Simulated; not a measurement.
# Bands of 1T-CaBr₂ bilayer along high-symmetry lines

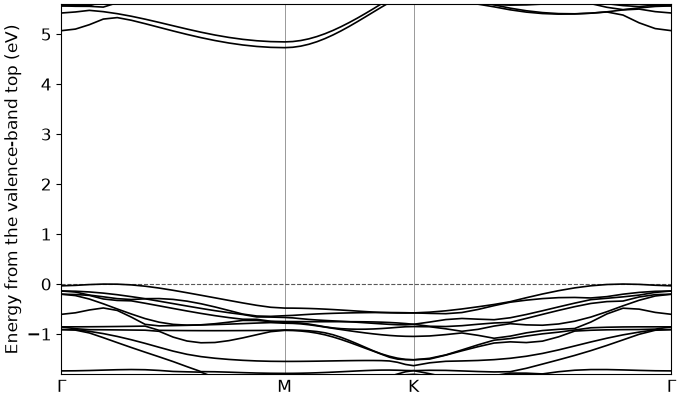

1T-CaBr₂ bilayer, with a = 4.212 Å in the plane. The bands below were calculated with the PBE functional (a plane-wave cutoff of 420 eV and 12 × 12 × 1 k-points). Zero is the top of the valence band.

Along this path the valence-band top lies between Γ and K (about 19 % of the way from Γ) and the conduction-band bottom at M. The gap between them is 4.73 eV and indirect; the smallest vertical gap is 5.11 eV, at Γ. Another maximum, between Γ and M (about 19 % of the way from Γ), lies only 1 meV lower. PBE as a rule gives too small a gap, so the measured one is probably larger. Spin–orbit coupling isn't included.

Cost of the run (SCF, bands and DOS, PBE-D3(BJ), CaBr2, 6 atoms, k-mesh 12×12×1, cutoff 420 eV): 28 s of wall time on 4 threads of Intel Xeon at 2.50GHz (Skylake/Cascade Lake), shared host.
